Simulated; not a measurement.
**Nudged elastic band, with input and output: MgBNH3Cl**

MgBNH3Cl, computed with UKS BLYP/def2-mTZVP.

It belongs to a series of runs on one base structure; here: band between the two ends. Figures and captions count atoms from 1; the log counts them from 0 in places.

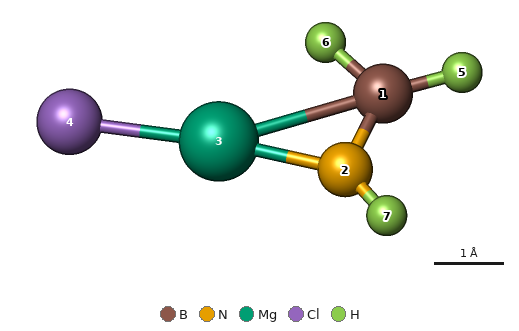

**Figure 1.** The starting structure (ball-and-stick view, seen at a tilt; atoms are numbered from 1 in the order of the input). Sticks mark near contacts. Bond lengths as drawn: B–H 1.20 to 1.24 Å, B–Mg 2.50 Å, B–N 1.39 Å, Cl–Mg 2.22 Å, H–N 1.02 Å and Mg–N 1.93 Å.

**Key numbers**

| quantity | value |
| --- | --- |
| outcome | converged |
| highest image above the start | 3.411 eV |
| highest image above the end | 2.530 eV |
| hardware | 2 threads of Arm Neoverse N1, 24 GiB of memory available, shared host |
| wall time | 6.5 min (CPU time 13 min) |
| peak memory | 0.17 GiB |

**Notes**

Whether the highest image is a saddle point, and of what order, was not checked.

**The input**
```yaml
crystal:
  periodic: [false, false, false]
  atoms:
    - { symbol: B, position_ang: [-0.005607, 1.117952, 0.022782] }
    - { symbol: "N", position_ang: [0.944202, 0.103025, -0.07296] }
    - { symbol: Mg, position_ang: [-0.303779, -1.368906, -0.00654] }
    - { symbol: Cl, position_ang: [-1.561713, -3.200918, 0.057238] }
    - { symbol: H, position_ang: [0.16903, 2.302313, 0.037335] }
    - { symbol: H, position_ang: [-1.176255, 0.710955, 0.104927] }
    - { symbol: H, position_ang: [1.934122, 0.335569, -0.142782] }
magnetization:
  spin_polarized: true
basis:
  gaussian: { orbitals: def2-mTZVP }
hamiltonian:
  xc: blyp
neb:
  order_check: false
  images: 5
  f_tol: 0.03
  max_iterations: 60
  final_atoms:
    - { symbol: B, position_ang: [-0.18030276, 0.61596056, 0.02805545] }
    - { symbol: "N", position_ang: [1.21071279, 0.74784288, -0.08191278] }
    - { symbol: Mg, position_ang: [-1.3170773, -1.36201021, 0.07551329] }
    - { symbol: Cl, position_ang: [-2.48269117, -3.29028784, 0.12671676] }
    - { symbol: H, position_ang: [-0.78399543, 1.65546694, 0.0989528] }
    - { symbol: H, position_ang: [1.87233968, -0.02253005, -0.1482791] }
    - { symbol: H, position_ang: [1.68101419, 1.65554771, -0.09904642] }
  initial_path:
    images:
      - { positions_ang: [[-0.005607, 1.117952, 0.022782], [0.944202, 0.103025, -0.07296], [-0.303779, -1.368906, -0.00654], [-1.561713, -3.200918, 0.057238], [0.16903, 2.302313, 0.037335], [-1.176255, 0.710955, 0.104927], [1.934122, 0.335569, -0.142782]] }
      - { positions_ang: [[-0.06770136, 1.17345309, 0.03325462], [0.848053, 0.13500456, -0.05192648], [-0.18504954, -1.44693272, 0.08369574], [-1.62091401, -3.03216074, -0.00717911], [0.19272573, 2.32429038, -0.01233036], [-0.99991674, 0.49007962, 0.11601636], [1.83280291, 0.3562558, -0.16153077]] }
      - { positions_ang: [[-0.12979572, 1.22895418, 0.04372724], [0.75190401, 0.16698411, -0.03089296], [-0.06632009, -1.52495944, 0.17393148], [-1.68011501, -2.86340348, -0.07159622], [0.21642146, 2.34626776, -0.06199571], [-0.82357848, 0.26920425, 0.12710572], [1.73148383, 0.37694261, -0.18027955]] }
      - { positions_ang: [[-0.19189008, 1.28445527, 0.05419987], [0.65575501, 0.19896367, -0.00985944], [0.05240937, -1.60298616, 0.26416722], [-1.73931602, -2.69464622, -0.13601334], [0.24011718, 2.36824515, -0.11166107], [-0.64724022, 0.04832887, 0.13819508], [1.63016474, 0.39762941, -0.19902832]] }
      - { positions_ang: [[-0.18802764, 1.0616237, 0.04548506], [0.84074094, 0.38192341, -0.03387722], [-0.40408618, -1.52266084, 0.20128258], [-1.98710774, -2.89319343, -0.04843664], [-0.10125369, 2.13065241, -0.04145644], [0.19261975, 0.02470923, 0.04270369], [1.64711456, 0.81693551, -0.16570102]] }
      - { positions_ang: [[-0.1841652, 0.83879213, 0.03677025], [1.02572687, 0.56488314, -0.057895], [-0.86058174, -1.44233553, 0.13839793], [-2.23489945, -3.09174063, 0.03914006], [-0.44262456, 1.89305968, 0.02874818], [1.03247971, 0.00108959, -0.05278771], [1.66406437, 1.23624161, -0.13237372]] }
      - { positions_ang: [[-0.18030276, 0.61596056, 0.02805545], [1.21071279, 0.74784288, -0.08191278], [-1.3170773, -1.36201021, 0.07551329], [-2.48269117, -3.29028784, 0.12671676], [-0.78399543, 1.65546694, 0.0989528], [1.87233968, -0.02253005, -0.1482791], [1.68101419, 1.65554771, -0.09904642]] }
```

Command:
```bash
dft run input.yaml --threads 2 --pin off --max-ram 3072MiB --backend cpu --events-out ev --progress --plain --runs-dir out
```

**Output**
```
Engine: dft, aarch64-unknown-linux-gnu
Functional definition: BLYP
  parameter beta = 0.0042
  parameter a = 0.04918
  parameter b = 0.132
  parameter c = 0.2533
  parameter d = 0.349
  exchange = b88_x(beta = beta)
  correlation = lyp_c(a = a, b = b, c = c, d = d)
858 factors; their error is unknown
mean field evaluation 1: about -20172.0154 eV, gradient 5.7e1 eV
mean field evaluation 2: about -20102.9414 eV, gradient 1.1e2 eV
mean field evaluation 4: about -20184.3004 eV, gradient 1.6e1 eV
mean field evaluation 8: about -20185.5648 eV, gradient 1.0e-1 eV
mean field evaluation 16: about -20185.5269 eV, gradient 2.4e-4 eV
mean field -20185.52687574 eV, -741.8044304421 hartree, gradient 5.8e-5 eV, S^2 0.000000; 0 other end points of the search recorded, 0 dependent functions left out
the calculation of the forces begins
reference -20185.52724156 eV, -741.8044438854 hartree; 22, 22 occupied and 61, 61 virtual orbitals, 858 factors
858 factors; their error is unknown
mean field evaluation 32: about -20184.6458 eV, gradient 9.8e-4 eV
mean field -20184.64576907 eV, -741.7720503691 hartree, gradient 4.6e-5 eV, S^2 0.000000; 0 other end points of the search recorded, 0 dependent functions left out
[... from here on the field's lines of each further geometry are left out, up to the last ...]
NEB iter   1: max|band force component| = 1.068e2 eV/Å  barrier→ = 17.4018 eV  barrier← = 16.5207 eV  Δτ_max = 0.2000 Å  (274 SCF iters)
NEB iter   2: max|band force component| = 2.558e1 eV/Å  barrier→ = 6.7442 eV  barrier← = 5.8631 eV  Δτ_max = 0.2000 Å  (175 SCF iters)
NEB iter   3: max|band force component| = 1.519e1 eV/Å  barrier→ = 5.4928 eV  barrier← = 4.6117 eV  Δτ_max = 0.2000 Å  (171 SCF iters)
NEB iter   4: max|band force component| = 5.293e0 eV/Å  barrier→ = 4.7697 eV  barrier← = 3.8886 eV  Δτ_max = 0.1957 Å  (167 SCF iters)
NEB iter   5: max|band force component| = 2.310e0 eV/Å  barrier→ = 4.1410 eV  barrier← = 3.2599 eV  Δτ_max = 0.1935 Å  (161 SCF iters)
NEB iter   6: max|band force component| = 1.647e0 eV/Å  barrier→ = 3.6762 eV  barrier← = 2.7951 eV  Δτ_max = 0.1946 Å  (162 SCF iters)
NEB iter   7: max|band force component| = 1.390e0 eV/Å  barrier→ = 3.5102 eV  barrier← = 2.6290 eV  Δτ_max = 0.1967 Å  (165 SCF iters)
NEB iter   8: max|band force component| = 4.490e0 eV/Å  barrier→ = 3.7385 eV  barrier← = 2.8574 eV  Δτ_max = 0.0985 Å  (176 SCF iters)
NEB iter   9: max|band force component| = 5.329e-1 eV/Å  barrier→ = 3.4730 eV  barrier← = 2.5919 eV  Δτ_max = 0.1039 Å  (163 SCF iters)
NEB iter  10: max|band force component| = 1.602e0 eV/Å  barrier→ = 3.6141 eV  barrier← = 2.7330 eV  CI = image 4  Δτ_max = 0.2000 Å  (159 SCF iters)
NEB iter  11: max|band force component| = 8.417e-1 eV/Å  barrier→ = 3.6620 eV  barrier← = 2.7809 eV  CI = image 4  Δτ_max = 0.1084 Å  (166 SCF iters)
NEB iter  12: max|band force component| = 8.577e-1 eV/Å  barrier→ = 3.5684 eV  barrier← = 2.6873 eV  CI = image 4  Δτ_max = 0.0565 Å  (164 SCF iters)
NEB iter  13: max|band force component| = 7.364e-1 eV/Å  barrier→ = 3.5289 eV  barrier← = 2.6478 eV  CI = image 4  Δτ_max = 0.1145 Å  (167 SCF iters)
NEB iter  14: max|band force component| = 4.888e-1 eV/Å  barrier→ = 3.4705 eV  barrier← = 2.5894 eV  CI = image 4  Δτ_max = 0.1135 Å  (163 SCF iters)
NEB iter  15: max|band force component| = 5.139e-1 eV/Å  barrier→ = 3.4344 eV  barrier← = 2.5533 eV  CI = image 4  Δτ_max = 0.0419 Å  (161 SCF iters)
NEB iter  16: max|band force component| = 2.921e-1 eV/Å  barrier→ = 3.4166 eV  barrier← = 2.5355 eV  CI = image 4  Δτ_max = 0.0365 Å  (160 SCF iters)
NEB iter  17: max|band force component| = 8.143e-2 eV/Å  barrier→ = 3.4130 eV  barrier← = 2.5319 eV  CI = image 4  Δτ_max = 0.0343 Å  (160 SCF iters)
NEB iter  18: max|band force component| = 8.952e-2 eV/Å  barrier→ = 3.4120 eV  barrier← = 2.5308 eV  CI = image 4  Δτ_max = 0.0173 Å  (161 SCF iters)
NEB iter  19: max|band force component| = 4.908e-2 eV/Å  barrier→ = 3.4114 eV  barrier← = 2.5303 eV  CI = image 4  Δτ_max = 0.0345 Å  (161 SCF iters)
NEB iter  20: max|band force component| = 3.836e-2 eV/Å  barrier→ = 3.4109 eV  barrier← = 2.5298 eV  CI = image 4  Δτ_max = 0.0262 Å  (161 SCF iters)
NEB iter  21: max|band force component| = 4.706e-2 eV/Å  barrier→ = 3.4107 eV  barrier← = 2.5296 eV  CI = image 4  Δτ_max = 0.0083 Å  (161 SCF iters)
the calculation of the forces begins
reference -20184.02202468 eV, -741.7491281855 hartree; 22, 22 occupied and 61, 61 virtual orbitals, 858 factors
858 factors; their error is unknown
mean field -20182.11620568 eV, -741.6790906289 hartree, gradient 9.2e-6 eV, S^2 0.000000; 1 other end points of the search recorded, 0 dependent functions left out
the calculation of the forces begins
reference -20182.11656553 eV, -741.6791038534 hartree; 22, 22 occupied and 61, 61 virtual orbitals, 858 factors
NEB iter  22: max|band force component| = 1.727e-2 eV/Å  barrier→ = 3.4107 eV  barrier← = 2.5296 eV  CI = image 4  Δτ_max = 0.0000 Å  (302 SCF iters)
```

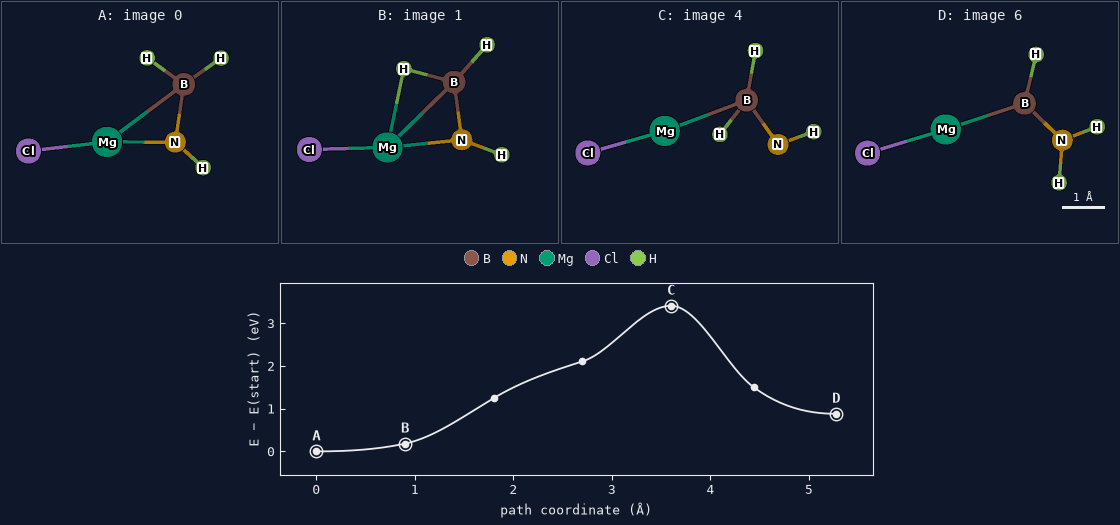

**Figure 2.** Images of the last band (counted from 0; ball-and-stick, seen at a tilt) above the energy along the path; the line is a cubic interpolation that uses the forces. The highest image is number 4, 3.411 eV above the start and 2.530 eV above the end (the climbing image); the end lies 0.881 eV above the start. The path is 5.28 Å long. The band converged in 22 iterations.

```
Total energy: -20182.11656553 eV, -741.6791038534 hartree
Atom 0 at     0.064310     0.733865     0.098460 Å, force    -0.001254     0.000058     0.003018 eV/Å
Atom 1 at     1.456576     0.552355     0.146497 Å, force    -0.004460     0.003980     0.001510 eV/Å
Atom 2 at    -1.117157    -1.290096     0.139902 Å, force     0.000857     0.000095    -0.001779 eV/Å
Atom 3 at    -2.409023    -3.111468     0.303240 Å, force     0.001171     0.002809     0.000744 eV/Å
Atom 4 at    -0.587814     1.744943     0.046846 Å, force     0.000390    -0.001482     0.001177 eV/Å
Atom 5 at     0.589165    -0.067120    -0.816537 Å, force    -0.000314    -0.006291    -0.005463 eV/Å
Atom 6 at     2.003943     1.437511     0.081591 Å, force     0.003610     0.000831     0.000793 eV/Å
Dipole moment:     0.244442     0.596257    -0.170229 e Å
this run last wrote the band of iteration 22 to [file]
```

**The last band as extended XYZ (Å, eV, eV/Å)**
```
7
Properties=species:S:1:pos:R:3:forces:R:3 image=0 energy=-20185.52688
B    -0.0056    1.1180    0.0228    0.0013   0.0008   0.0080
N     0.9442    0.1030   -0.0730   -0.0034   0.0004   0.0010
Mg   -0.3038   -1.3689   -0.0065   -0.0017  -0.0040   0.0009
Cl   -1.5617   -3.2009    0.0572   -0.0001  -0.0015  -0.0007
H     0.1690    2.3023    0.0373    0.0008   0.0042  -0.0030
H    -1.1763    0.7110    0.1049    0.0013  -0.0006  -0.0036
H     1.9341    0.3356   -0.1428    0.0019   0.0009  -0.0027
7
Properties=species:S:1:pos:R:3:forces:R:3 image=1 energy=-20185.34487
B     0.0076    1.0144   -0.0656   -0.0637   0.0479   0.0159
N     1.0808    0.1404   -0.2079   -0.1339  -0.1057   0.1113
Mg   -0.2238   -1.3398   -0.1032    0.1467  -0.0234  -0.0881
Cl   -1.7552   -2.9069    0.3459    0.1610  -0.0111  -0.0701
H    -0.0503    2.1092    0.4014    0.1093   0.2117  -0.1915
H    -1.0760    0.5007   -0.3970   -0.1481   0.0922   0.1772
H     2.0169    0.4821    0.0265   -0.0714  -0.2117   0.0452
7
Properties=species:S:1:pos:R:3:forces:R:3 image=2 energy=-20184.27868
B     0.1168    0.9242   -0.1229   -0.2132   0.1876  -0.1537
N     1.3300    0.2932   -0.2633   -0.3328  -0.3882   0.1440
Mg   -0.4595   -1.3004    0.0695    0.7291  -0.0132  -0.1398
Cl   -2.0562   -2.8646    0.4159    0.4105   0.2130  -0.0344
H    -0.2981    1.8117    0.5608    0.0790   0.3593  -0.1942
H    -0.7571    0.3075   -0.7976   -0.5162   0.2667   0.1388
H     2.1241    0.8283    0.1376   -0.1563  -0.6253   0.2394
7
Properties=species:S:1:pos:R:3:forces:R:3 image=3 energy=-20183.41931
B     0.2461    0.8062   -0.0874    0.1336   0.1148  -0.2870
N     1.5710    0.5166   -0.1544    0.0949   0.0278  -0.0282
Mg   -0.9145   -1.2834    0.1640    0.2292  -0.0140  -0.0357
Cl   -2.3408   -2.9729    0.4232    0.1143   0.0995   0.0524
H    -0.4619    1.6553    0.3995   -0.0124  -0.0693  -0.0864
H    -0.2836    0.0197   -0.9566   -0.6978  -0.0508  -0.0308
H     2.1836    1.2584    0.2116    0.1381  -0.1080   0.4157
7
Properties=species:S:1:pos:R:3:forces:R:3 image=4 energy=-20182.11621
B     0.0643    0.7339    0.0985   -0.0013   0.0001   0.0030
N     1.4566    0.5524    0.1465   -0.0045   0.0040   0.0015
Mg   -1.1172   -1.2901    0.1399    0.0009   0.0001  -0.0018
Cl   -2.4090   -3.1115    0.3032    0.0012   0.0028   0.0007
H    -0.5878    1.7449    0.0468    0.0004  -0.0015   0.0012
H     0.5892   -0.0671   -0.8165   -0.0003  -0.0063  -0.0055
H     2.0039    1.4375    0.0816    0.0036   0.0008   0.0008
7
Properties=species:S:1:pos:R:3:forces:R:3 image=5 energy=-20184.02167
B    -0.1898    0.7732    0.0464   -0.5389   0.0825   0.0015
N     1.2104    0.6281    0.0906   -0.4591   0.0085  -0.5091
Mg   -1.2262   -1.2740    0.0748   -0.3600   0.1200  -0.0396
Cl   -2.3260   -3.2262    0.2194   -0.0069  -0.1008   0.0027
H    -0.7063    1.8430    0.0258   -0.1482   0.3106   0.4714
H     1.3492   -0.1478   -0.5534    1.6059  -0.1247   0.4219
H     1.8887    1.4036    0.0964   -0.0928  -0.2960  -0.3487
7
Properties=species:S:1:pos:R:3:forces:R:3 image=6 energy=-20184.64577
B    -0.1803    0.6160    0.0281    0.0102   0.0012  -0.0030
N     1.2107    0.7478   -0.0819   -0.0080   0.0151   0.0094
Mg   -1.3171   -1.3620    0.0755   -0.0024   0.0013   0.0013
Cl   -2.4827   -3.2903    0.1267   -0.0010  -0.0015  -0.0001
H    -0.7840    1.6555    0.0990    0.0001  -0.0080  -0.0016
H     1.8723   -0.0225   -0.1483   -0.0033   0.0087  -0.0043
H     1.6810    1.6555   -0.0990    0.0044  -0.0169  -0.0017
```
